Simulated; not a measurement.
MoC3: geometry relaxation (part 1 of 3)

The run: geometry relaxation of MoC3 (8 atoms in the cell). Method and program: DFT PBE, scalar-relativistic, plane waves, PAW, no spin polarisation.

The structure was made by swapping elements on the sites of another compound; it need not be a known phase. It belongs to a series of runs on one base structure; here: Na3As type (P6_3/mmc, No. 194).

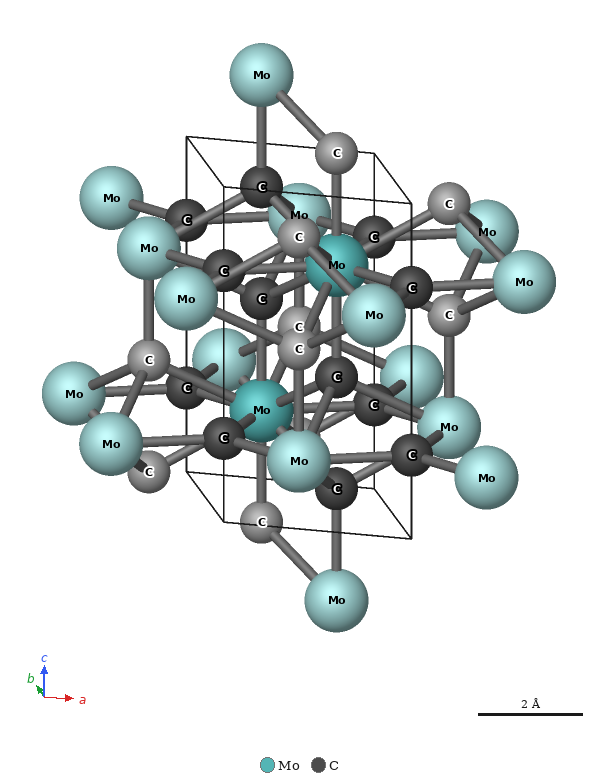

**Figure 1.** The starting structure (ball-and-stick view of the cell of the calculation, seen slightly off an axis; neighbours outside the cell are drawn fainter).

**Input**
```yaml
crystal:
  lattice:
    - [3.8544178056, 0.0, 0.0]
    - [-1.9272089028, 3.3380237365, 0.0]
    - [0.0, 0.0, 6.7337630801]
  atoms:
    - { symbol: Mo, position: [0.3333333333, 0.6666666667, 0.25] }
    - { symbol: Mo, position: [0.6666666667, 0.3333333333, 0.75] }
    - { symbol: C, position: [0.0, 0.0, 0.25] }
    - { symbol: C, position: [0.0, 0.0, 0.75] }
    - { symbol: C, position: [0.3333333333, 0.6666666667, 0.5833] }
    - { symbol: C, position: [0.6666666667, 0.3333333333, 0.0833] }
    - { symbol: C, position: [0.3333333333, 0.6666666667, 0.9167] }
    - { symbol: C, position: [0.6666666667, 0.3333333333, 0.4167] }
basis:
  ecutwfc: 420
kpoints:
  mp_grid: { grid: [6, 6, 4] }
hamiltonian:
  xc: pbe
scf:
  occupations: { method: gaussian, width: 0.1 }
  lower_state_search: "off"
output:
  forces: true
  stress: true
  eigenvalues: true
relax:
  adjacent_minimum: "off"
  f_tol: 0.04
  max_steps: 70
  cell: { stress_tol: 0.4 }
```

Run on 1 thread of Intel Xeon @ 2.90GHz (Ice Lake), 192 GiB of memory available, shared host.

Command:
```bash
dft run input.yaml --threads 1 --pin off --max-ram 2560MiB --backend cpu --events-out ev --progress --plain --runs-dir out
```

**What the program printed**
```
Engine: dft, x86_64-unknown-linux-gnu
Pseudopotentials: kind: paw
Pseudopotential: Mo, paw, valence charge 14, recommended cutoff 420 eV (normal), Mo.paw
Pseudopotential: C, paw, valence charge 4, recommended cutoff 420 eV (normal), C.paw
Functional definition: PBE
  parameter kappa = 0.804
  parameter beta = 0.06672455060314922
  exchange = pbe_x(kappa = kappa, mu = beta*pi^2/3)
  correlation = pbe_c(beta = beta)
Crystal: 8 atoms, lattice volume = 86.638 Å³
Basis set: ecut = 420 eV, 1691 PW (Γ), exchange–correlation on 54×54×96 points (8 copies of the dense FFT grid, shifted against one another)
Bands: 34, of which v1, the nominal top of the filled ones, is band 26 counted from 1 (25 counted from 0)
Symmetry: 24 space group operations
Space group: P63/mmc (ITA 194), of the structure as read, at distance tolerance 4.4e-5 Å
k-points: 21 of 144
Non-local potential: Mo, projectors of the file, l = 0: 3, l = 1: 2, l = 2: 2, l = 3: 1
Non-local potential: C, projectors of the file, l = 0: 2, l = 1: 2, l = 2: 1
PAW form: soft (Blöchl's): semilocal exchange-correlation on the pseudo side does not see the compensation charge
PAW one-centre angular grid: Mo, 590 points (default); XC on 64 Gauss nodes
PAW one-centre angular grid: C, 110 points (default); XC on 64 Gauss nodes
Initial density: superposition of atomic densities (neutral atoms: chi_scale 0, normalization atom), corrected by the library's trained network
Initial wavefunctions: pseudopotential atomic-orbital guess
Functional: x = pbe(κ = 0.804, μ = 0.2195149727645171), c = pbe(β = 0.06672455060314922)
SCF iter   1: F=—  HF=-11398.130463 eV  |F-HF|=—  |Δ(HF+E_count)|=         —  Δρ=1.29e-2  dr2=1.48e-1  ethr=1.77e-3  ⟨swp⟩=4.1  Hψ=2701  notcnv=0
preconditioner: auto → Kerker (q_TF=auto, 2.506 Å⁻¹)  [metal: Δε(μ)=0.064 eV  Ē_g=6.950 eV  σ=0.100 eV  W_gap=0.34  n_scr=22 (ndim 8)  ℏωp=23.9 eV  f_vac=0.000  D(μ)=5.01/eV (n_scr^D=36)]
SCF iter   2: F=—  HF=-11398.118060 eV  |F-HF|=—  |Δ(HF+E_count)|=   1.24e-2  Δρ=6.53e-3  dr2=3.37e-2  ethr=2.85e-4  ⟨swp⟩=1.0  Hψ=883  notcnv=0
SCF iter   3: F=—  HF=-11398.113801 eV  |F-HF|=—  |Δ(HF+E_count)|=   4.26e-3  Δρ=1.01e-3  dr2=1.13e-3  ethr=6.48e-5  ⟨swp⟩=2.4  Hψ=934  notcnv=0
SCF iter   4: F=—  HF=-11398.113696 eV  |F-HF|=—  |Δ(HF+E_count)|=   1.05e-4  Δρ=2.93e-4  dr2=1.16e-4  ethr=2.17e-6  ⟨swp⟩=2.3  Hψ=1057  notcnv=0
SCF iter   5: F=—  HF=-11398.113717 eV  |F-HF|=—  |Δ(HF+E_count)|=   2.10e-5  Δρ=8.92e-5  dr2=7.85e-6  ethr=2.24e-7  ⟨swp⟩=2.6  Hψ=1060  notcnv=0
SCF iter   6: F=—  HF=-11398.113737 eV  |F-HF|=—  |Δ(HF+E_count)|=   2.02e-5  Δρ=1.97e-5  dr2=2.86e-7  ethr=1.51e-8  ⟨swp⟩=2.0  Hψ=1022  notcnv=0
SCF iter   7: F=-11398.113737 eV  HF=-11398.113737 eV  |F-HF|=1.66e-9  |Δ(HF+E_count)|=   4.38e-7  Δρ=3.19e-6  dr2=1.13e-8  ethr=1.92e-10  ⟨swp⟩=8.0  Hψ=2864  notcnv=0
SCF 1 converged in 7 iterations: F = -11398.113737 eV  dr2 = 1.13e-8
  greatest PAW one-centre occupation: 0.998 electrons in one spin orbital (limit 2), on the Mo atom at site 1 (counted from 0), in its partial waves of l = 0
relax step   1: F+E_penalty+E_count = -11398.11373746 eV  Δ(F+E_penalty+E_count) = +0.000e0 eV  max|allowed force component| = 2.551e-1 eV/Å  Δτ_max = 0.0000 Å  P = -26.350 GPa  Ω = 86.638 Å³  (7 SCF iters, dr2 threshold 1.00e-7 eV, accepted)
Crystal: 8 atoms, lattice volume = 77.850 Å³
Basis set: ecut = 420 eV, 1511 PW (Γ), exchange–correlation on 54×54×96 points (8 copies of the dense FFT grid, shifted against one another)
Initial density: handed on by an earlier stage of this run
Initial wavefunctions: those handed on with the density
iter 1 solved again at ethr=9.99e-4 eV; its pass at ethr=3.10e-3 eV (dr2=5.19e-1 eV) is discarded
SCF iter   1: F=—  HF=-11399.670919 eV  |F-HF|=—  |Δ(HF+E_count)|=         —  Δρ=2.25e-2  dr2=5.20e-1  ethr=9.99e-4  ⟨swp⟩=1.0  Hψ=4254  notcnv=0
preconditioner: auto → Kerker (q_TF=auto, 2.551 Å⁻¹)  [metal: Δε(μ)=0.028 eV  Ē_g=7.643 eV  σ=0.100 eV  W_gap=0.16  n_scr=22 (ndim 8)  ℏωp=25.3 eV  f_vac=0.000  D(μ)=3.85/eV (n_scr^D=36)]
SCF iter   2: F=—  HF=-11399.602470 eV  |F-HF|=—  |Δ(HF+E_count)|=   6.84e-2  Δρ=9.72e-3  dr2=8.93e-2  ethr=9.99e-4  ⟨swp⟩=2.1  Hψ=843  notcnv=0
SCF iter   3: F=—  HF=-11399.585433 eV  |F-HF|=—  |Δ(HF+E_count)|=   1.70e-2  Δρ=1.92e-3  dr2=3.40e-3  ethr=1.72e-4  ⟨swp⟩=2.0  Hψ=855  notcnv=0
SCF iter   4: F=—  HF=-11399.585050 eV  |F-HF|=—  |Δ(HF+E_count)|=   3.83e-4  Δρ=5.28e-4  dr2=3.30e-4  ethr=6.54e-6  ⟨swp⟩=2.1  Hψ=927  notcnv=0
SCF iter   5: F=—  HF=-11399.585138 eV  |F-HF|=—  |Δ(HF+E_count)|=   8.77e-5  Δρ=1.22e-4  dr2=1.03e-5  ethr=6.34e-7  ⟨swp⟩=2.4  Hψ=1024  notcnv=0
SCF iter   6: F=-11399.585146 eV  HF=-11399.585146 eV  |F-HF|=1.73e-7  |Δ(HF+E_count)|=   8.16e-6  Δρ=2.18e-5  dr2=5.21e-7  ethr=1.54e-9  ⟨swp⟩=7.9  Hψ=3344  notcnv=0
the search or the solves at the SCF's close seem to have found levels that the self-consistency loop had missed (the run counts 2). By its estimate they hold under 1e-12 electrons; where the run keeps them, the occupations were computed again with them
SCF 2 converged in 6 iterations: F = -11399.585146 eV  dr2 = 5.21e-7
relax step   2: F+E_penalty+E_count = -11399.58514561 eV  Δ(F+E_penalty+E_count) = -1.471e0 eV  max|allowed force component| = 6.253e-1 eV/Å  Δτ_max = 0.0180 Å  P = -8.825 GPa  Ω = 77.850 Å³  energy of the carried Pulay correction = +1.715e-2 eV  (6 SCF iters, dr2 threshold 8.00e-7 eV, accepted)
Crystal: 8 atoms, lattice volume = 72.613 Å³
Basis set: ecut = 420 eV, 1409 PW (Γ), exchange–correlation on 54×54×96 points (8 copies of the dense FFT grid, shifted against one another)
iter 1 solved again at ethr=1.94e-3 eV; its pass at ethr=3.10e-3 eV (dr2=1.01e0 eV) is discarded
SCF iter   1: F=—  HF=-11400.635545 eV  |F-HF|=—  |Δ(HF+E_count)|=         —  Δρ=3.29e-2  dr2=1.01e0  ethr=1.94e-3  ⟨swp⟩=1.0  Hψ=4335  notcnv=0
preconditioner: auto → Kerker (q_TF=auto, 2.581 Å⁻¹)  [metal: Δε(μ)=0.051 eV  Ē_g=8.308 eV  σ=0.100 eV  W_gap=0.28  n_scr=22 (ndim 8)  ℏωp=26.1 eV  f_vac=0.000  D(μ)=3.67/eV (n_scr^D=36)]
SCF iter   2: F=—  HF=-11400.482928 eV  |F-HF|=—  |Δ(HF+E_count)|=   1.53e-1  Δρ=1.46e-2  dr2=2.02e-1  ethr=1.94e-3  ⟨swp⟩=2.0  Hψ=871  notcnv=0
SCF iter   3: F=—  HF=-11400.435812 eV  |F-HF|=—  |Δ(HF+E_count)|=   4.71e-2  Δρ=2.75e-3  dr2=7.61e-3  ethr=3.89e-4  ⟨swp⟩=2.0  Hψ=1017  notcnv=0  defer=2
SCF iter   4: F=—  HF=-11400.434027 eV  |F-HF|=—  |Δ(HF+E_count)|=   1.79e-3  Δρ=8.50e-4  dr2=7.25e-4  ethr=1.46e-5  ⟨swp⟩=2.2  Hψ=1035  notcnv=0  defer=2
SCF iter   5: F=—  HF=-11400.434113 eV  |F-HF|=—  |Δ(HF+E_count)|=   8.67e-5  Δρ=2.40e-4  dr2=5.30e-5  ethr=1.39e-6  ⟨swp⟩=2.2  Hψ=986  notcnv=0  defer=2
SCF iter   6: F=—  HF=-11400.434139 eV  |F-HF|=—  |Δ(HF+E_count)|=   2.53e-5  Δρ=5.03e-5  dr2=1.61e-6  ethr=1.02e-7  ⟨swp⟩=2.0  Hψ=1027  notcnv=0  defer=2
SCF iter   7: F=-11400.434140 eV  HF=-11400.434140 eV  |F-HF|=3.29e-8  |Δ(HF+E_count)|=   1.27e-6  Δρ=8.62e-6  dr2=4.03e-8  ethr=1.54e-9  ⟨swp⟩=7.4  Hψ=3181  notcnv=0
SCF 3 converged in 7 iterations: F = -11400.434140 eV  dr2 = 4.03e-8
relax step   3: F+E_penalty+E_count = -11400.43413981 eV  Δ(F+E_penalty+E_count) = -8.490e-1 eV  max|allowed force component| = 1.144e0 eV/Å  Δτ_max = 0.0661 Å  P = +9.465 GPa  Ω = 72.613 Å³  energy of the carried Pulay correction = +2.828e-2 eV  (7 SCF iters, dr2 threshold 8.00e-7 eV, accepted)
Crystal: 8 atoms, lattice volume = 73.087 Å³
Basis set: ecut = 420 eV, 1441 PW (Γ), exchange–correlation on 54×54×96 points (8 copies of the dense FFT grid, shifted against one another)
iter 1 solved again at ethr=8.05e-4 eV; its pass at ethr=3.10e-3 eV (dr2=4.19e-1 eV) is discarded
SCF iter   1: F=—  HF=-11401.120127 eV  |F-HF|=—  |Δ(HF+E_count)|=         —  Δρ=2.33e-2  dr2=4.23e-1  ethr=8.05e-4  ⟨swp⟩=1.0  Hψ=3974  notcnv=0
preconditioner: auto → Resta (q_TF=auto, 2.578 Å⁻¹)  ε∞=10.6  [insulator: Δε(μ)=0.160 eV  Ē_g=8.431 eV  σ=0.100 eV  W_gap=0.50  n_scr=22 (ndim 8)  ℏωp=26.1 eV  f_vac=0.000  D(μ)=2.92/eV (n_scr^D=24)  ε∞_Penn≈10.6]
SCF iter   2: F=—  HF=-11401.060148 eV  |F-HF|=—  |Δ(HF+E_count)|=   6.00e-2  Δρ=1.03e-2  dr2=7.12e-2  ethr=8.05e-4  ⟨swp⟩=2.0  Hψ=906  notcnv=0
preconditioner: auto → Kerker (q_TF=auto, 2.578 Å⁻¹)  [metal: Δε(μ)=0.042 eV  Ē_g=8.412 eV  σ=0.100 eV  W_gap=0.23  n_scr=22 (ndim 8)  ℏωp=26.1 eV  f_vac=0.000  D(μ)=2.84/eV (n_scr^D=24)]
SCF iter   3: F=—  HF=-11401.047786 eV  |F-HF|=—  |Δ(HF+E_count)|=   1.24e-2  Δρ=2.03e-3  dr2=2.04e-3  ethr=1.37e-4  ⟨swp⟩=2.0  Hψ=854  notcnv=0
SCF iter   4: F=—  HF=-11401.047575 eV  |F-HF|=—  |Δ(HF+E_count)|=   2.11e-4  Δρ=3.67e-4  dr2=1.06e-4  ethr=3.93e-6  ⟨swp⟩=2.1  Hψ=930  notcnv=0
SCF iter   5: F=—  HF=-11401.047570 eV  |F-HF|=—  |Δ(HF+E_count)|=   5.28e-6  Δρ=7.61e-5  dr2=4.07e-6  ethr=2.03e-7  ⟨swp⟩=2.2  Hψ=1009  notcnv=0
SCF iter   6: F=-11401.047570 eV  HF=-11401.047570 eV  |F-HF|=3.24e-8  |Δ(HF+E_count)|=   7.22e-7  Δρ=1.48e-5  dr2=1.06e-7  ethr=1.54e-9  ⟨swp⟩=7.0  Hψ=3138  notcnv=0
SCF 4 converged in 6 iterations: F = -11401.047570 eV  dr2 = 1.06e-7
relax step   4: F+E_penalty+E_count = -11401.04757025 eV  Δ(F+E_penalty+E_count) = -6.134e-1 eV  max|allowed force component| = 6.307e-1 eV/Å  Δτ_max = 0.1166 Å  P = +10.701 GPa  Ω = 73.087 Å³  energy of the carried Pulay correction = +2.724e-2 eV  (6 SCF iters, dr2 threshold 8.00e-7 eV, accepted)
Crystal: 8 atoms, lattice volume = 76.784 Å³
Basis set: ecut = 420 eV, 1477 PW (Γ), exchange–correlation on 54×54×96 points (8 copies of the dense FFT grid, shifted against one another)
iter 1 solved again at ethr=2.53e-4 eV; its pass at ethr=3.10e-3 eV (dr2=1.31e-1 eV) is discarded
SCF iter   1: F=—  HF=-11401.345818 eV  |F-HF|=—  |Δ(HF+E_count)|=         —  Δρ=1.43e-2  dr2=1.35e-1  ethr=2.53e-4  ⟨swp⟩=1.0  Hψ=3822  notcnv=0
preconditioner: auto → Kerker (q_TF=auto, 2.557 Å⁻¹)  [metal: Δε(μ)=0.032 eV  Ē_g=8.189 eV  σ=0.100 eV  W_gap=0.18  n_scr=24 (ndim 8)  ℏωp=25.4 eV  f_vac=0.000  D(μ)=4.61/eV (n_scr^D=48)]
SCF iter   2: F=—  HF=-11401.333751 eV  |F-HF|=—  |Δ(HF+E_count)|=   1.21e-2  Δρ=7.91e-3  dr2=3.76e-2  ethr=2.53e-4  ⟨swp⟩=1.0  Hψ=714  notcnv=0
SCF iter   3: F=—  HF=-11401.329114 eV  |F-HF|=—  |Δ(HF+E_count)|=   4.64e-3  Δρ=1.19e-3  dr2=1.10e-3  ethr=7.23e-5  ⟨swp⟩=2.1  Hψ=897  notcnv=0
SCF iter   4: F=—  HF=-11401.328999 eV  |F-HF|=—  |Δ(HF+E_count)|=   1.15e-4  Δρ=3.03e-4  dr2=9.38e-5  ethr=2.12e-6  ⟨swp⟩=2.5  Hψ=1071  notcnv=0
SCF iter   5: F=—  HF=-11401.328784 eV  |F-HF|=—  |Δ(HF+E_count)|=   2.15e-4  Δρ=8.77e-5  dr2=1.00e-5  ethr=1.80e-7  ⟨swp⟩=2.4  Hψ=1091  notcnv=0
SCF iter   6: F=-11401.328785 eV  HF=-11401.328785 eV  |F-HF|=9.69e-8  |Δ(HF+E_count)|=   1.39e-6  Δρ=1.93e-5  dr2=3.72e-7  ethr=1.54e-9  ⟨swp⟩=4.2  Hψ=3229  notcnv=0
SCF 5 converged in 6 iterations: F = -11401.328785 eV  dr2 = 3.72e-7
relax step   5: F+E_penalty+E_count = -11401.32878507 eV  Δ(F+E_penalty+E_count) = -2.812e-1 eV  max|allowed force component| = 1.256e-1 eV/Å  Δτ_max = 0.1089 Å  P = +1.172 GPa  Ω = 76.784 Å³  energy of the carried Pulay correction = +1.936e-2 eV  (6 SCF iters, dr2 threshold 8.00e-7 eV, accepted)
Crystal: 8 atoms, lattice volume = 78.079 Å³
Basis set: ecut = 420 eV, 1539 PW (Γ), exchange–correlation on 54×54×96 points (8 copies of the dense FFT grid, shifted against one another)
iter 1 solved again at ethr=1.30e-4 eV; its pass at ethr=3.10e-3 eV (dr2=6.75e-2 eV) is discarded
SCF iter   1: F=—  HF=-11401.376719 eV  |F-HF|=—  |Δ(HF+E_count)|=         —  Δρ=8.42e-3  dr2=6.88e-2  ethr=1.30e-4  ⟨swp⟩=1.0  Hψ=3919  notcnv=0
preconditioner: auto → Kerker (q_TF=auto, 2.550 Å⁻¹)  [metal: Δε(μ)=0.046 eV  Ē_g=8.150 eV  σ=0.100 eV  W_gap=0.25  n_scr=24 (ndim 8)  ℏωp=25.2 eV  f_vac=0.000  D(μ)=3.93/eV (n_scr^D=36)]
SCF iter   2: F=—  HF=-11401.366665 eV  |F-HF|=—  |Δ(HF+E_count)|=   1.01e-2  Δρ=4.11e-3  dr2=1.73e-2  ethr=1.30e-4  ⟨swp⟩=1.0  Hψ=714  notcnv=0
SCF iter   3: F=—  HF=-11401.363058 eV  |F-HF|=—  |Δ(HF+E_count)|=   3.61e-3  Δρ=5.32e-4  dr2=2.18e-4  ethr=3.33e-5  ⟨swp⟩=2.0  Hψ=821  notcnv=0
SCF iter   4: F=—  HF=-11401.362815 eV  |F-HF|=—  |Δ(HF+E_count)|=   2.43e-4  Δρ=1.29e-4  dr2=1.10e-5  ethr=4.19e-7  ⟨swp⟩=2.1  Hψ=1008  notcnv=0
iter 5 did not close the SCF: its close was put off for the readings that it lacked (scf_convergence_deferred on its scf_iter line)
SCF iter   5: F=-11401.362816 eV  HF=-11401.362816 eV  |F-HF|=9.17e-8  |Δ(HF+E_count)|=   1.82e-6  Δρ=2.97e-5  dr2=7.88e-7  ethr=2.12e-8  ⟨swp⟩=2.4  Hψ=1097  notcnv=0
SCF iter   6: F=-11401.362817 eV  HF=-11401.362817 eV  |F-HF|=4.35e-9  |Δ(HF+E_count)|=   3.22e-7  Δρ=8.30e-6  dr2=1.04e-7  ethr=1.52e-9  ⟨swp⟩=3.0  Hψ=2683  notcnv=0
the search or the solves at the SCF's close seem to have found levels that the self-consistency loop had missed (the run counts 1). By its estimate they hold under 1e-12 electrons; where the run keeps them, the occupations were computed again with them
SCF 6 converged in 6 iterations: F = -11401.362817 eV  dr2 = 1.04e-7
relax step   6: F+E_penalty+E_count = -11401.36281672 eV  Δ(F+E_penalty+E_count) = -3.403e-2 eV  max|allowed force component| = 1.418e-1 eV/Å  Δτ_max = 0.0166 Å  P = -2.203 GPa  Ω = 78.079 Å³  energy of the carried Pulay correction = +1.668e-2 eV  (6 SCF iters, dr2 threshold 8.00e-7 eV, accepted)
Crystal: 8 atoms, lattice volume = 77.770 Å³
Basis set: ecut = 420 eV, 1515 PW (Γ), exchange–correlation on 54×54×96 points (8 copies of the dense FFT grid, shifted against one another)
iter 1 solved again at ethr=2.15e-5 eV; its pass at ethr=3.10e-3 eV (dr2=1.12e-2 eV) is discarded
```

Run time: the PBE cell relaxation behind this (8 atoms in its input) needed 39 s on one thread of Intel Xeon Platinum 8375C (Ice Lake). The machine was shared, so the time is rough. The program was a development build.
